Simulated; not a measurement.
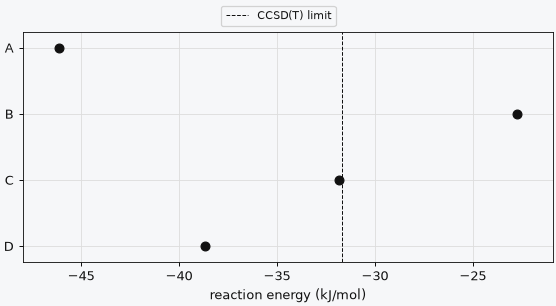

Electronic reaction energy of SiSbH₄F ([F][SbH][SiH3]) + HF (F) → SbHF₂ ([F][SbH][F]) + SiH₄ ([SiH4]) (SMILES in brackets) at several levels (functionals in def2-TZVPP unless a basis is named), isolated molecules at PBE0-D4 triple-zeta geometries, minima by their frequencies, no zero-point or thermal terms. The line is frozen-core CCSD(T) at the basis limit (MP2 extrapolated from triple and quadruple zeta, plus CCSD(T) less MP2 in a smaller set). RPA holds a correlation term that converges slowly with the basis, so part of the distance to the limit is basis error. No dispersion term is added to BHLYP. The distance of MP2/def2-QZVPP to the limit includes basis error. Core potentials past Kr.

The letters stand for BHLYP, MP2/def2-QZVPP, PBE0-D4 and RPA. Which is which?

Answer. A: BHLYP (−46.1 kJ/mol); B: PBE0-D4 (−22.8 kJ/mol); C: MP2/def2-QZVPP (−31.8 kJ/mol); D: RPA (−38.7 kJ/mol).

Note: outer-core shells are correlated without core-valence functions, which makes the correlated values less sure; spin-orbit coupling is left out, and with Sb it can shift these values.
